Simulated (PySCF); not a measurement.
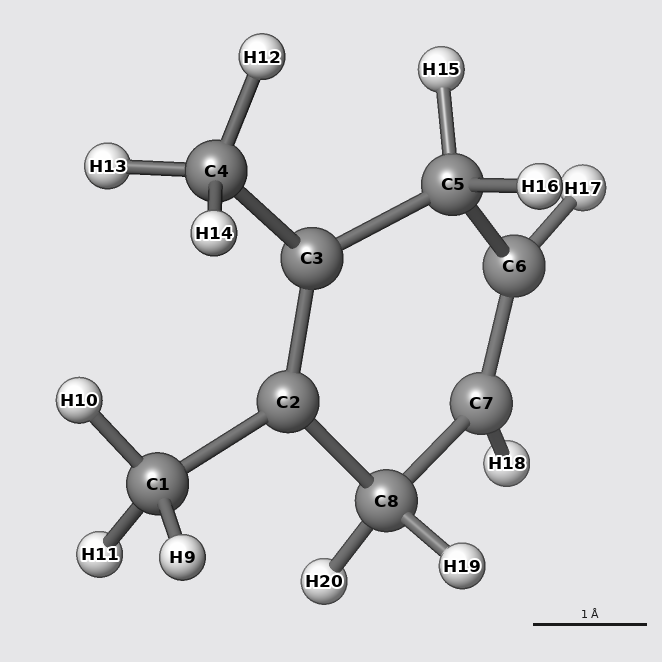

Atoms carry their numbers in the input. Geometry: a frame of a GFN2-xTB molecular-dynamics simulation, not a minimum.

What are the angles C1–C2–C3, C2–C1–H10, C2–C3–C4, C3–C4–H12, C3–C5–C6, C3–C5–H15, C3–C5–H16, C5–C6–C7, C6–C5–H16, C6–C7–H18, C7–C6–H17, C8–C7–H18?

```
    angle  degrees
 C1–C2–C3    123.5
C2–C1–H10    106.9
 C2–C3–C4    120.9
C3–C4–H12    112.5
 C3–C5–C6    110.8
C3–C5–H15    117.0
C3–C5–H16    109.2
 C5–C6–C7    123.0
C6–C5–H16    108.6
C6–C7–H18    125.5
C7–C6–H17    124.5
C8–C7–H18    111.3
```

Timing: the PBE0/pcSseg-1 NMR shielding run behind this (20 atoms in its input) took 88 s (wall time) on one thread (processor not recorded).
